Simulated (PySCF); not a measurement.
## A study: C2H2N2, SMILES `C1=NN=C1`

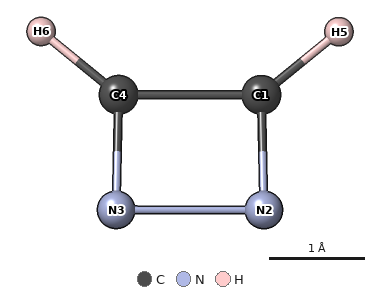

The molecule, with its atoms numbered as below. No frequency check shows the geometry to be a minimum.

Coordinates in Å:

```
C1       0.7514    0.5883    0.0000
N2       0.7777   -0.6884    0.0000
N3      -0.7777   -0.6884    0.0000
C4      -0.7514    0.5883    0.0000
H5       1.5675    1.2893    0.0000
H6      -1.5675    1.2893    0.0000
```

Part 1: Bonding charge

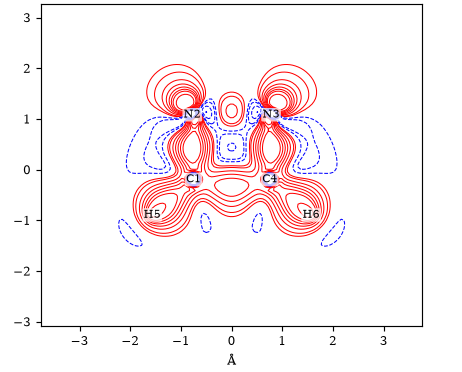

Deformation density (molecule less spherical, spin-averaged free atoms) in the molecular plane; contours at ±0.05 to ±0.8 e/Å³; solid red lines: gain, dashed blue lines: loss.

Method: B3LYP/def2-SVPD; geometry: GFN2-xTB; program: PySCF. This is a single-reference result, which may miss multireference character in this system.

**Describe the bonding that the map shows.**

C1–H5 and C4–H6: +0.77 e/Å³ at the bond critical point (bond length 1.08 Å). C1–N2 and N3–C4: +0.72 e/Å³ at the bond critical point (bond length 1.28 Å). C1–C4: +0.48 e/Å³ at the bond critical point (bond length 1.50 Å). N2–N3: +0.23 e/Å³ at the bond critical point (bond length 1.55 Å). In all, 1.5 electrons gather in the regions of gain relative to the promolecule.

**Where do the Hirshfeld charges lie?**

The highest Hirshfeld charge is on H5 and H6 (+0.07 e), the lowest on N2 and N3 (−0.12 e).

| atom | charge (e) |
| --- | --- |
| C1 | +0.05 |
| N2 | −0.12 |
| N3 | −0.12 |
| C4 | +0.05 |
| H5 | +0.07 |
| H6 | +0.07 |

Part 2: Bond critical points

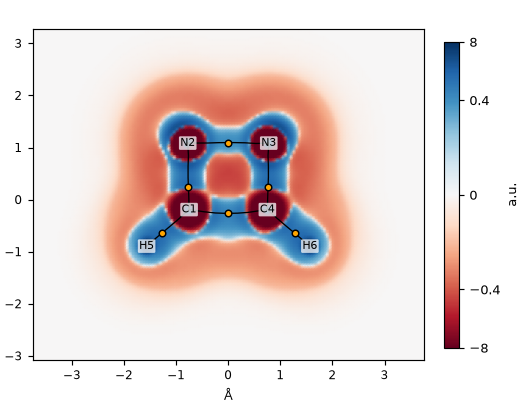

Negative Laplacian of the density (−∇²ρ) in the molecular plane (blue positive, red negative, colour scale in a.u., logarithmic beyond ±0.04), with bond paths and bond critical points (dots).

**At which bond critical points in this plane is charge locally concentrated, and at which depleted?**

Concentrated (∇²ρ < 0): C1–N2 and N3–C4 (−0.94 a.u.); C1–H5 and C4–H6 (−1.18 a.u.); C1–C4 (−0.60 a.u.); N2–N3 (−0.41 a.u.). At none is it depleted.

**Where along C1–N2 does the critical point lie?**

0.44 Å from C1 and 0.84 Å from N2.

Part 3: Local ionisation energy

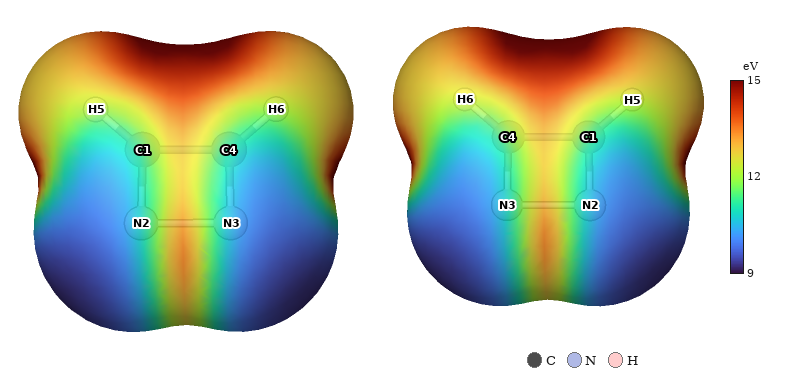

Average local ionisation energy on the surface of electron density 0.001 a.u. (back view left, front view right).

**Where are the most loosely bound electrons on this surface?**

The lowest value is 9.2 eV, 1.9 Å from N3, and at like points elsewhere. For comparison, the highest occupied orbital lies at −7.7 eV.

**What volume does the surface enclose, and what is the dipole moment?**

About 71 Å³; the dipole moment is 3.9 D.

Part 4: Localised orbitals

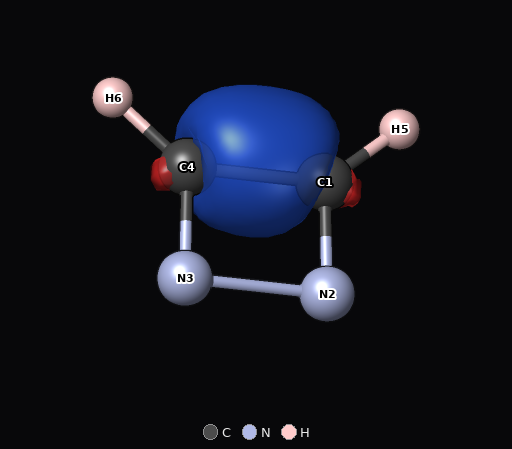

Intrinsic bond orbitals (IBO), occupied; each surface holds about 80 % of the orbital's density. Energies are diagonal elements of the Fock matrix.

Level of theory: PBE0/def2-TZVP (PySCF), at a geometry from GFN2-xTB. This is a single-reference result, which may miss multireference character in this system.

**What does this orbital represent?**

σ bond C4–C1 (C4 50 %, C1 50 %; −16.4 eV).

Part 5: Stretching a bond

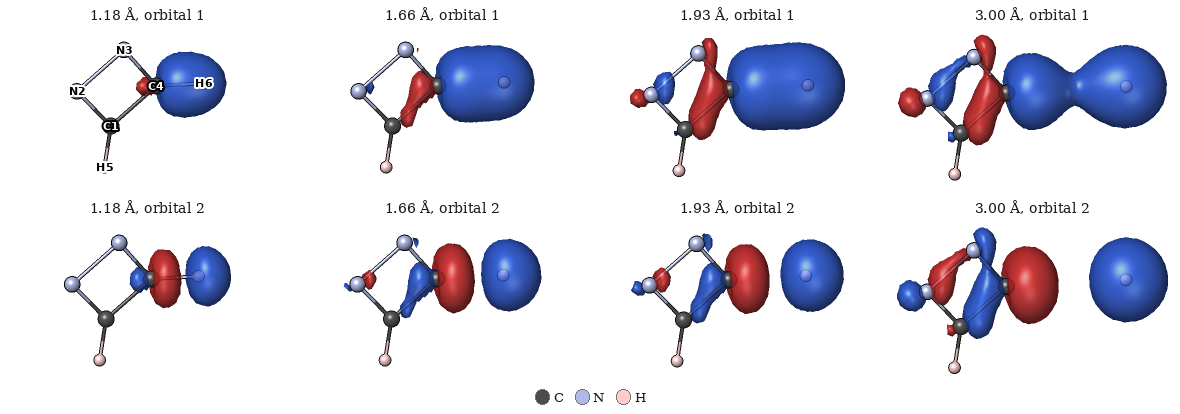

Rigid stretch of the C4–H6 bond. The two CASSCF(2,2) natural orbitals nearest half filling (orbital 1 the more occupied).

Level of theory: def2-SVP basis (PySCF), at a geometry from GFN2-xTB.

**How do the occupations change along the stretch?**

1.18 Å: 1.98 and 0.02; 1.66 Å: 1.91 and 0.09; 1.93 Å: 1.82 and 0.18; 3.00 Å: 1.27 and 0.73. At the longest distance computed (3.00 Å) they are 1.27 and 0.73, and the effective number of unpaired electrons is 1.7.

UHF's ⟨S²⟩ passes 1 along the scan (up to 1.99), so it also polarises electrons outside the stretched bond; its energy lowering isn't due to that bond alone.

UHF already breaks spin symmetry near equilibrium here (⟨S²⟩ = 0.95 at 1.07 Å), for reasons apart from this bond.

**How much energy does the stretch cost?**

By CASSCF, 4.5 eV from the lowest point of the scan (1.07 Å) to 3.00 Å; RHF gives 7.6 eV from its own lowest point. The fragments aren't relaxed and dynamic correlation is missing, so this isn't a bond dissociation energy.

The PySCF runs shown took 2.5 s, 3 s and 23 s on 1 thread of AMD EPYC 9R45 96-Core Processor (Zen 5), on a shared host.
